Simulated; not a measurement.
# Pair distribution of amorphous 61TiO₂–39BaO (mol %)

Amorphous 61TiO₂–39BaO (mol %) at 4.47 g/cm³. 94 atoms were melted at 4000 K with the pair potential of Pedone and co-workers (2006) and cooled to 300 K at 50 K/ps, and the energy was minimised. g(r) compares the number of pairs at each distance with that of a uniform spread of atoms; distances are smeared by 0.05 Å.

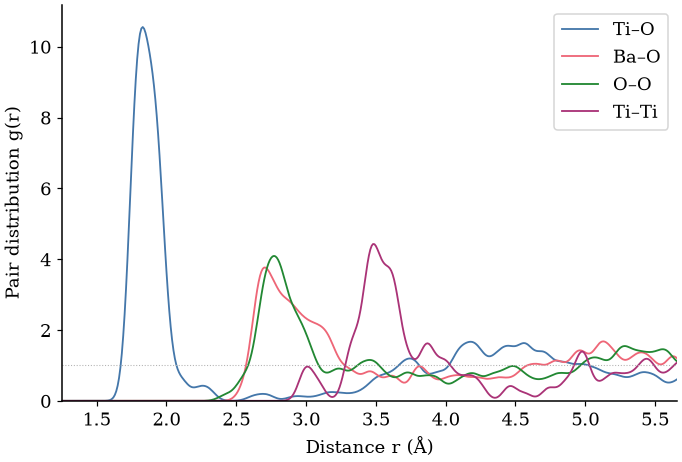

The Ti–O bonds average 1.89 Å, with a spread of 0.11 Å. Any cutoff between 2.31 and 2.62 Å counts the same neighbours: 4.77 for each Ti atom on average. g(r) of Ba–O peaks at 2.7 Å. The first shell has no sharp end: counted to 3.7 Å, a Ba atom has 9.4 O neighbours on average, and 0.1 Å less or more makes that 8.9 or 9.7. Beyond 5.7 Å, half the width of the box, the cell's own copies would show.

Unless a measurement is named, the values are calculated.

Measured cost: 39 s on 4 threads of Arm Neoverse V1, shared host (SCF, PBE, Ba7Ti11O29, 94 atoms, k-mesh 1×1×1, cutoff 420 eV).
